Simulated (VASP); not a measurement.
# The band structure of 1T-SnS₂ monolayer, by element

1T-SnS₂ monolayer, a = 3.663 Å in the plane. Computed with r²SCAN in VASP (a plane-wave cutoff of 340 eV and 12 × 12 × 1 k-points). The size of the dots shows how much of each state lies on each element, as shares of the weight projected on atoms.

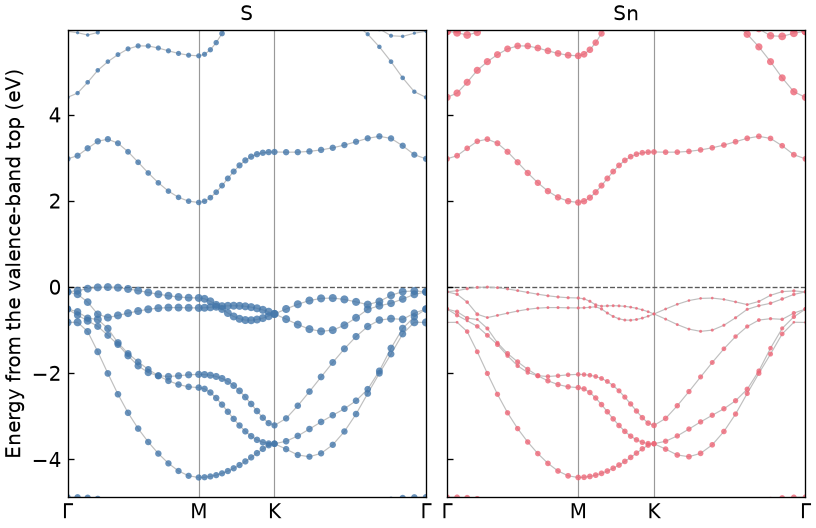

At the valence-band top, between Γ and M (about 31 % of the way from Γ), 87 % of the weight lies on S and 13 % on Sn. At the conduction-band bottom, at M, 57 % of the weight lies on Sn and 43 % on S. On the lines shown, the highest filled state is between Γ and M (about 31 % of the way from Γ), the lowest empty one at M. The gap between them is 1.96 eV and indirect; the smallest vertical gap is 2.22 eV, at M. Spin–orbit coupling is left out.

Measured cost: 64 s on 2 MPI ranks of Intel Xeon 6975P-C (Granite Rapids), shared host (VASP, SCF, bands and DOS, r2SCAN, SnS2, 3 atoms, k-mesh 12×12×1, cutoff 340 eV).
